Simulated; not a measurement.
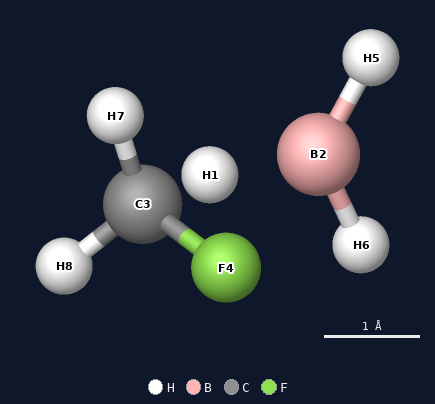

**Figure 1.** The input geometry (ball-and-stick view, seen at a tilt; atoms are numbered from 1 in the order of the input).

**CH₅BF: geometry relaxation (part 1 of 2)**

System: CH₅BF, multiplicity 2.
Method: UKS BHLYP-D4/def2-mTZVP.

The input holds or restrains some coordinates. It belongs to a series of runs on one base structure; here: pulled along the bonds that form and break, towards end A. Figures and captions count atoms from 1; the log counts them from 0 in places.

The input
```yaml
crystal:
  periodic: [false, false, false]
  atoms:
    - { symbol: H, position_ang: [0.0826, -0.3478, -0.0425] }
    - { symbol: B, position_ang: [0.1979, -0.8309, 1.3886] }
    - { symbol: C, position_ang: [-0.1064, 0.4867, -1.1458] }
    - { symbol: F, position_ang: [-0.6841, 1.6139, -0.6543] }
    - { symbol: H, position_ang: [1.2225, -0.6219, 1.8955] }
    - { symbol: H, position_ang: [-0.7986, -1.0188, 1.9505] }
    - { symbol: H, position_ang: [0.8707, 0.7244, -1.5567] }
    - { symbol: H, position_ang: [-0.7846, -0.0057, -1.8353] }
magnetization:
  spin_polarized: true
  initial_magnetization: 1
basis:
  gaussian: { orbitals: def2-mTZVP }
hamiltonian:
  xc: { name: BHLYP }
  dispersion: d4
relax:
  f_tol: 0.15
  max_steps: 25
  restrain:
    - { distance: [0, 2], at: 2.37, k: 30.0 }
    - { distance: [1, 0], at: 1.15, k: 30.0 }
output:
  orbitals: {}
```

Run on 2 threads of Arm Neoverse V2, 24 GiB of memory available, shared host.

Run as:
```bash
dft run input.yaml --threads 2 --pin off --max-ram 3072MiB --backend cpu --events-out ev --progress --plain --runs-dir out
```

What the program printed
```
The last accepted step is kept in [file] (removed where the run ends without a failure and the disk answers)
Engine: dft, aarch64-unknown-linux-gnu
Functional definition: BHLYP
  parameter a = 0.5
  exchange = (1 - a)*b88_x + a*exact_x
  correlation = lyp_c
729 factors; integrals over basis functions are off by at most 6.1e-4 eV
mean field evaluation 1: about -4505.3469 eV, gradient 1.8e1 eV
mean field evaluation 2: about -4506.0480 eV, gradient 1.5e1 eV
mean field evaluation 4: about -4506.7763 eV, gradient 1.0e0 eV
mean field evaluation 8: about -4506.9159 eV, gradient 8.3e-2 eV
mean field evaluation 16: about -4506.9169 eV, gradient 2.5e-3 eV
mean field -4506.91690575 eV, -165.6261413883 hartree, gradient 5.4e-5 eV, S^2 0.767727; 2 other end points of the search recorded, 0 dependent functions left out
the calculation of the forces begins
reference -4506.91707531 eV, -165.6261476197 hartree; 13, 12 occupied and 59, 60 virtual orbitals, 729 factors
relax step   1: F+E_penalty+E_count = -4507.00281503 eV  Δ(F+E_penalty+E_count) = +0.000e0 eV  max|allowed force component| = 7.583e-1 eV/Å  E_restraint = 16.22079132 eV  max|allowed force component, restraints' pulls added| = 3.280e1 eV/Å  Δτ_max = 0.0000 Å  (47 SCF iters, accepted)
  distance H 0 - C 2 = 1.3962 Å
  distance B 1 - H 0 = 1.5148 Å
these checks for a lower state are left out or cut short: starts, cluster_reference, orbital_swaps, neighbouring_geometries, increment
729 factors; integrals over basis functions are off by at most 8.7e-4 eV
mean field evaluation 32: about -4507.2424 eV, gradient 1.1e-3 eV
mean field -4507.24239321 eV, -165.6381028317 hartree, gradient 2.1e-5 eV, S^2 0.759049; 0 other end points of the search recorded, 0 dependent functions left out
the calculation of the forces begins
reference -4507.24256079 eV, -165.6381089901 hartree; 13, 12 occupied and 59, 60 virtual orbitals, 729 factors
relax step   2: F+E_penalty+E_count = -4507.32063190 eV  Δ(F+E_penalty+E_count) = -3.178e-1 eV  max|allowed force component| = 1.786e0 eV/Å  E_restraint = 6.62836738 eV  max|allowed force component, restraints' pulls added| = 2.147e1 eV/Å  Δτ_max = 0.1949 Å  (41 SCF iters, accepted)
  distance H 0 - C 2 = 1.7221 Å
  distance B 1 - H 0 = 1.2988 Å
these checks for a lower state are left out or cut short: starts, cluster_reference, orbital_swaps, neighbouring_geometries, increment
729 factors; integrals over basis functions are off by at most 8.6e-4 eV
mean field -4507.52740084 eV, -165.6485766691 hartree, gradient 8.2e-5 eV, S^2 0.755744; 0 other end points of the search recorded, 0 dependent functions left out
the calculation of the forces begins
reference -4507.52756669 eV, -165.6485827640 hartree; 13, 12 occupied and 59, 60 virtual orbitals, 729 factors
relax step   3: F+E_penalty+E_count = -4507.60387357 eV  Δ(F+E_penalty+E_count) = -2.832e-1 eV  max|allowed force component| = 2.381e0 eV/Å  E_restraint = 1.16069139 eV  max|allowed force component, restraints' pulls added| = 6.818e0 eV/Å  Δτ_max = 0.1950 Å  (32 SCF iters, accepted)
  distance H 0 - C 2 = 2.0961 Å
  distance B 1 - H 0 = 1.1016 Å
these checks for a lower state are left out or cut short: starts, cluster_reference, orbital_swaps, neighbouring_geometries, increment
729 factors; integrals over basis functions are off by at most 9.9e-4 eV
mean field -4507.48069037 eV, -165.6468600910 hartree, gradient 1.7e-5 eV, S^2 0.755511; 0 other end points of the search recorded, 0 dependent functions left out
the calculation of the forces begins
reference -4507.48086064 eV, -165.6468663481 hartree; 13, 12 occupied and 59, 60 virtual orbitals, 729 factors
relax step   4: F+E_penalty+E_count = -4507.55555429 eV  Δ(F+E_penalty+E_count) = +4.832e-2 eV  max|allowed force component| = 1.962e0 eV/Å  E_restraint = 0.01425553 eV  max|allowed force component, restraints' pulls added| = 1.962e0 eV/Å  Δτ_max = 0.1947 Å  (35 SCF iters, accepted)
  distance H 0 - C 2 = 2.3643 Å
  distance B 1 - H 0 = 1.1803 Å
these checks for a lower state are left out or cut short: starts, cluster_reference, orbital_swaps, neighbouring_geometries, increment
729 factors; integrals over basis functions are off by at most 9.7e-4 eV
mean field -4507.68176522 eV, -165.6542494556 hartree, gradient 2.6e-5 eV, S^2 0.753821; 0 other end points of the search recorded, 0 dependent functions left out
the calculation of the forces begins
reference -4507.68193552 eV, -165.6542557138 hartree; 13, 12 occupied and 59, 60 virtual orbitals, 729 factors
relax step   5: F+E_penalty+E_count = -4507.75413279 eV  Δ(F+E_penalty+E_count) = -1.986e-1 eV  max|allowed force component| = 1.274e0 eV/Å  E_restraint = 0.04857131 eV  max|allowed force component, restraints' pulls added| = 1.476e0 eV/Å  Δτ_max = 0.1928 Å  (33 SCF iters, accepted)
  distance H 0 - C 2 = 2.4093 Å
  distance B 1 - H 0 = 1.1911 Å
these checks for a lower state are left out or cut short: starts, cluster_reference, orbital_swaps, neighbouring_geometries, increment
729 factors; integrals over basis functions are off by at most 9.7e-4 eV
mean field evaluation 64: about -4507.7773 eV, gradient 1.4e-5 eV
mean field -4507.77725182 eV, -165.6577585231 hartree, gradient 3.0e-5 eV, S^2 0.754467; 0 other end points of the search recorded, 0 dependent functions left out
the calculation of the forces begins
reference -4507.77742017 eV, -165.6577647100 hartree; 13, 12 occupied and 59, 60 virtual orbitals, 729 factors
relax step   6: F+E_penalty+E_count = -4507.84986667 eV  Δ(F+E_penalty+E_count) = -9.573e-2 eV  max|allowed force component| = 4.752e-1 eV/Å  E_restraint = 0.01038022 eV  max|allowed force component, restraints' pulls added| = 5.152e-1 eV/Å  Δτ_max = 0.1999 Å  (32 SCF iters, accepted)
  distance H 0 - C 2 = 2.3860 Å
  distance B 1 - H 0 = 1.1709 Å
these checks for a lower state are left out or cut short: starts, cluster_reference, orbital_swaps, neighbouring_geometries, increment
729 factors; integrals over basis functions are off by at most 9.7e-4 eV
mean field -4507.78771200 eV, -165.6581429279 hartree, gradient 2.9e-5 eV, S^2 0.754480; 0 other end points of the search recorded, 0 dependent functions left out
the calculation of the forces begins
reference -4507.78788110 eV, -165.6581491420 hartree; 13, 12 occupied and 59, 60 virtual orbitals, 729 factors
relax step   7: F+E_penalty+E_count = -4507.86134124 eV  Δ(F+E_penalty+E_count) = -1.147e-2 eV  max|allowed force component| = 4.475e-1 eV/Å  E_restraint = 0.00599244 eV  max|allowed force component, restraints' pulls added| = 4.475e-1 eV/Å  Δτ_max = 0.1940 Å  (31 SCF iters, accepted)
  distance H 0 - C 2 = 2.3819 Å
  distance B 1 - H 0 = 1.1660 Å
these checks for a lower state are left out or cut short: starts, cluster_reference, orbital_swaps, neighbouring_geometries, increment
729 factors; integrals over basis functions are off by at most 9.8e-4 eV
mean field -4507.79053236 eV, -165.6582465742 hartree, gradient 3.1e-5 eV, S^2 0.754881; 0 other end points of the search recorded, 0 dependent functions left out
the calculation of the forces begins
reference -4507.79070133 eV, -165.6582527837 hartree; 13, 12 occupied and 59, 60 virtual orbitals, 729 factors
relax step   8: F+E_penalty+E_count = -4507.86447210 eV  Δ(F+E_penalty+E_count) = -3.131e-3 eV  max|allowed force component| = 6.459e-1 eV/Å  E_restraint = 0.00433756 eV  max|allowed force component, restraints' pulls added| = 4.220e-1 eV/Å  Δτ_max = 0.1437 Å  (32 SCF iters, accepted)
  distance H 0 - C 2 = 2.3799 Å
  distance B 1 - H 0 = 1.1638 Å
these checks for a lower state are left out or cut short: starts, cluster_reference, orbital_swaps, neighbouring_geometries, increment
729 factors; integrals over basis functions are off by at most 9.8e-4 eV
mean field -4507.79749277 eV, -165.6585023644 hartree, gradient 2.2e-5 eV, S^2 0.754542; 0 other end points of the search recorded, 0 dependent functions left out
the calculation of the forces begins
reference -4507.79766188 eV, -165.6585085789 hartree; 13, 12 occupied and 59, 60 virtual orbitals, 729 factors
relax step   9: F+E_penalty+E_count = -4507.87189631 eV  Δ(F+E_penalty+E_count) = -7.424e-3 eV  max|allowed force component| = 3.959e-1 eV/Å  E_restraint = 0.00494346 eV  max|allowed force component, restraints' pulls added| = 1.430e-1 eV/Å  Δτ_max = 0.0994 Å  (31 SCF iters, accepted)
  distance H 0 - C 2 = 2.3807 Å
  distance B 1 - H 0 = 1.1647 Å
729 factors; integrals over basis functions are off by at most 9.8e-4 eV
mean field evaluation 96: about -4507.7974 eV, gradient 9.6e-2 eV
```

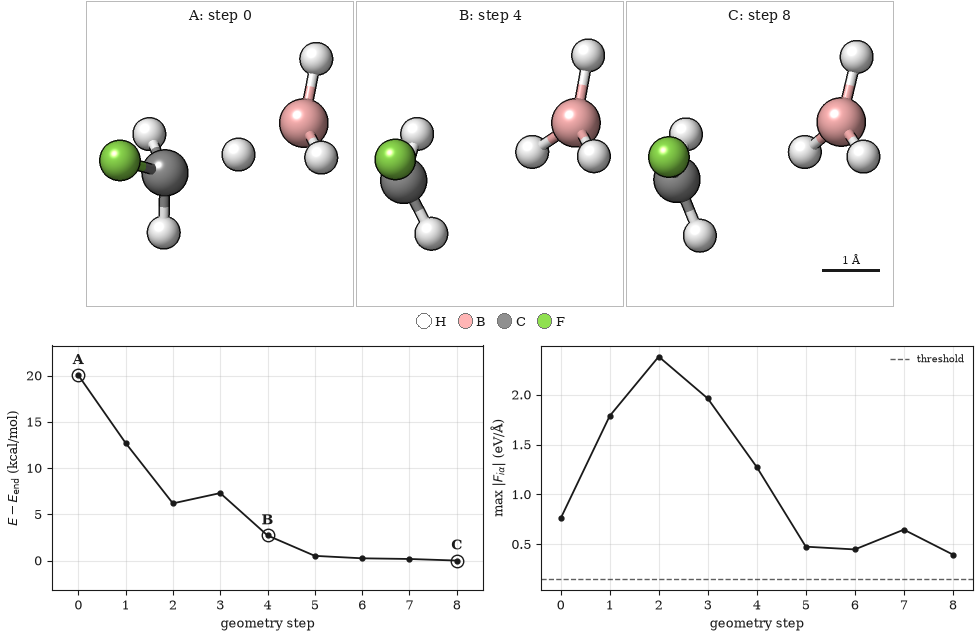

**Figure 2.** Frames of the restrained relaxation (ball-and-stick view, seen at a tilt) above the curves, on which the letters mark them (the first geometry is step 0 here and step 1 in the log).

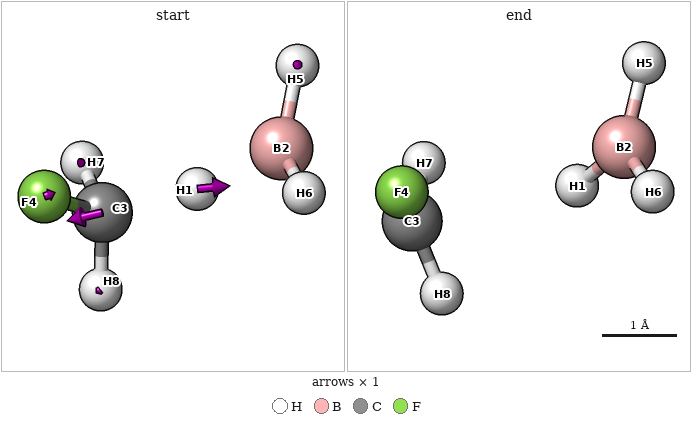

**Figure 3.** Before (left) and after (right) the restrained relaxation, at one scale (ball-and-stick view, seen at a tilt). The pink arrows give the displacements, at true length. The energy falls by 20.0 kcal/mol in 8 geometry steps. The largest force component goes from 0.76 to 0.4 eV/Å. The largest move after the best rigid fit is that of C3, 0.53 Å. By element the largest moves are C 0.53 Å, H 0.47 Å, F 0.17 Å, B 0.06 Å. Distances before and after: H1–B2 1.515 → 1.165 Å, C3–F4 1.359 → 1.334 Å, B2–H5 1.162 → 1.182 Å, C3–H7 1.086 → 1.074 Å. New bonds form: H1–B2 (1.51 → 1.16 Å). Among the angles that change: H7–C3–H8 114.9° → 123.6°, F4–C3–H7 109.7° → 115.0°, H5–B2–H6 125.1° → 120.0°. (Atoms are counted from 1 in the order of the input.)

Run time: the BHLYP-D4/def2-mTZVP relaxation behind this (8 atoms in its input) needed 17 s of wall time on 2 threads of Arm Neoverse V2. The machine was shared with other jobs. The program was a development build.
